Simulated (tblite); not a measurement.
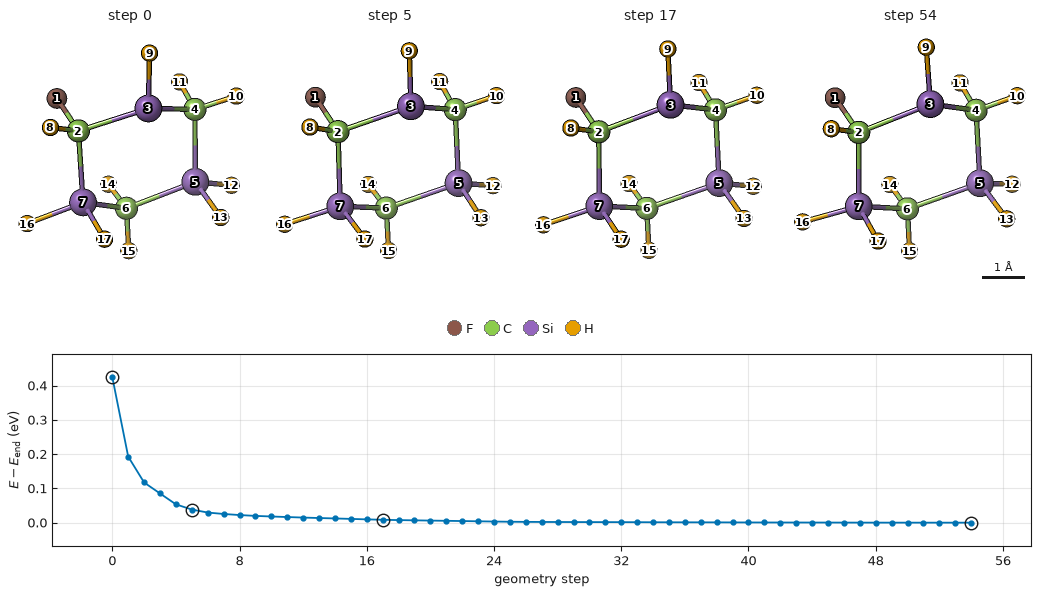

Frames of a relaxation of C3H10FSi3 (multiplicity 2), marked on the history of the run. The picture is a ball-and-stick view, seen at a tilt.

All numbers below come from GFN2-xTB geometry optimisation, gas phase (tblite). 

Describe the path.

Answer. Over 54 geometry steps the energy falls by 0.425 eV. The atom that moves furthest after the best rigid fit is H9 (0.18 Å). Largest moves by element: H 0.18 Å, Si 0.14 Å, F 0.06 Å, C 0.05 Å. Some distances before and after: C2–Si3 1.825 → 1.919 Å, C2–Si7 1.853 → 1.917 Å, Si5–C6 1.847 → 1.902 Å, F1–C2 1.369 → 1.413 Å. Among the angles between lasting bonds that change: Si5–C6–Si7 106.8° → 115.3°, Si3–C2–Si7 107.1° → 114.3°, Si3–C4–Si5 106.2° → 113.3°. The run took 0.46 s on 1 thread of Arm Neoverse V1 (shared host). From step 0 to 5: Si atoms move most (0.12 Å), energy −0.387 eV. From step 5 to 17: H atoms move most (0.09 Å), energy −0.030 eV. From step 17 to 54: H9 moves most (0.10 Å), energy −0.008 eV.

| step | E − E(0), eV |
| --- | --- |
| 0 | 0.0000 |
| 1 | -0.2321 |
| 2 | -0.3076 |
| 3 | -0.3396 |
| 4 | -0.3714 |
| 5 | -0.3866 |
| 6 | -0.3954 |
| 7 | -0.3995 |
| 8 | -0.4027 |
| 9 | -0.4051 |
| 10 | -0.4069 |
| 12 | -0.4100 |
| 15 | -0.4139 |
| 17 | -0.4165 |
| 19 | -0.4181 |
| 22 | -0.4202 |
| 24 | -0.4216 |
| 26 | -0.4226 |
| 29 | -0.4231 |
| 31 | -0.4233 |
| 33 | -0.4235 |
| 35 | -0.4238 |
| 38 | -0.4240 |
| 40 | -0.4243 |
| 42 | -0.4244 |
| 45 | -0.4246 |
| 47 | -0.4247 |
| 49 | -0.4248 |
| 52 | -0.4249 |
| 54 | -0.4249 |
